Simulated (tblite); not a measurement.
Relaxed scan of C4H10AlClO2

The run: relaxed scan of C4H10AlClO2, SMILES CC[O+](CC=O)[AlH2-][Cl]. Method and program: GFN2-xTB relaxed scan under a harmonic restraint, gas phase (tblite 0.8.0).

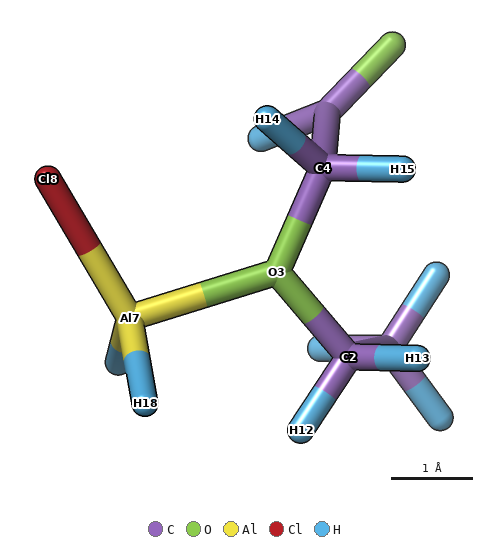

Figure 1. The input geometry (stick view, seen at a tilt; atoms are numbered from 1 in the order of the input). Sticks mark near contacts.

## The input
```
{"job": {"xc": "GFN2-xTB", "basis": "xTB", "coordinate": [["t", [6, 1, 3, 2], 0.3333333333333333], ["t", [1, 3, 6, 2], 0.3333333333333333], ["t", [3, 6, 1, 2], 0.3333333333333333]], "kind": "drive"}, "charge": 0, "multiplicity": 1}
C     -1.324418     0.757006     1.138616
C     -1.283088     0.086210    -0.222539
O      0.022756    -0.325180    -0.612658
C      0.944561     0.713897    -0.855570
C      1.608643     1.224948     0.406439
O      2.031640     2.332593     0.549582
Al     0.284892    -2.208918    -0.469373
Cl     2.239090    -2.462874    -1.016523
H     -0.748129     1.680239     1.147130
H     -2.354581     0.994809     1.389794
H     -0.928059     0.083021     1.894086
H     -1.853819    -0.846778    -0.201596
H     -1.696523     0.742433    -0.997444
H      1.747894     0.271706    -1.460316
H      0.482005     1.531476    -1.421081
H      1.700436     0.437101     1.178428
H     -0.072885    -2.379330     1.039373
H     -0.809173    -2.626041    -1.498003
```

The first line tells a small driver script what to run in tblite; the rest is the geometry in Å.

Command:
```bash
OMP_NUM_THREADS=1 python <driver script> task.json out
```

## Log
```
point  coordinate     E/eV
  0      4.300     -748.34935
  1      3.000     -748.34843
  2      1.800     -748.34583
  3      0.300     -748.34433
  4     -0.900     -748.34073
  5     -2.300     -748.33800
  6     -3.500     -748.33369
  7     -5.000     -748.32973
```

## Key numbers

| quantity | value |
| --- | --- |
| outcome | converged |
| hardware | 1 CPU thread, shared host |
| wall time | 0.54 s |
| peak memory | 0.19 GiB |

Hardware used: one thread of AMD EPYC 9R45. The machine was shared with other jobs.
